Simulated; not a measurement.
# Amorphous SiO₁.₇: density of states

Amorphous SiO₁.₇. The cell has 154 atoms. It was melted and quenched with a classical force field, then relaxed with the functional used here. A PBEsol calculation by the program (a plane-wave cutoff of 420 eV and the Γ point alone). The curves show what each element contributes.

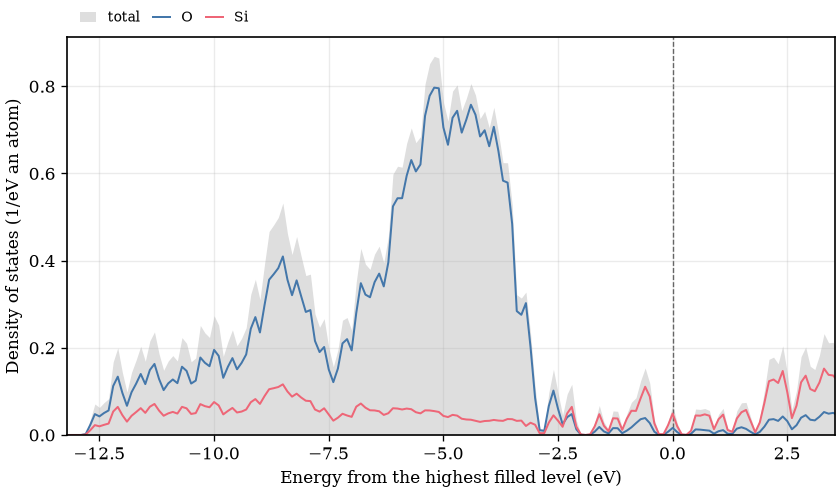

Filled and empty levels are 0.5 eV apart. Only the Γ point was run; other k-points may narrow this a little. The uppermost 1.5 eV of filled states are a mix of Si p (40 %), Si s (35 %) and O p (25 %). The coloured curves come from projections on atomic orbitals, which miss part of the empty states. PBEsol as a rule gives too small a gap. This cell is one sample of the disorder; single levels at the edges of the gap, and with them its width, differ from sample to sample.

Measured cost: 77 s on 4 threads of Arm Neoverse V1, shared host (SCF and DOS, PBEsol, Si57O97, 154 atoms, k-mesh 1×1×1, cutoff 420 eV).
